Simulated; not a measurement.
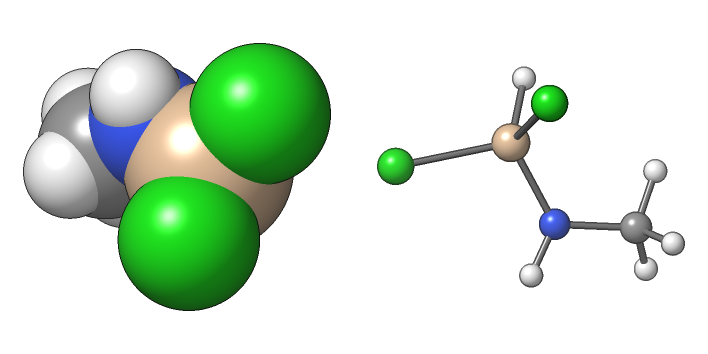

The same structure drawn twice, from different directions. Colours: silicon light orange, chlorine green, hydrogen white, nitrogen blue, carbon grey.

Computed geometry: PBE0-D4/def2-TZVP optimisation.

Question: Count the atoms of each element.

Answer: CH₅Cl₂NSi, 10 atoms: 1 carbon, 5 hydrogen, 2 chlorine, 1 nitrogen and 1 silicon.

Question: How many atoms are distinct by symmetry?

Answer: 10: 1 Si, 1 Cl, 1 Cl, 1 H, 1 N, 1 C, 1 H, 1 H, 1 H, 1 H.

Question: What is the point group of this geometry?

Answer: C1.

Question: Count the bonded pairs by element.

Answer: 3 C–H, 2 Cl–Si, 1 N–Si, 1 Si–H, 1 N–H, 1 C–N. Sticks follow a distance rule.

Run time: a run of the PBE0-D4/def2-TZVP relaxation behind this (10 atoms in its input) took 9 s (wall time) on 8 threads of Arm Neoverse V2. The host was shared with other jobs. The program was a development build.
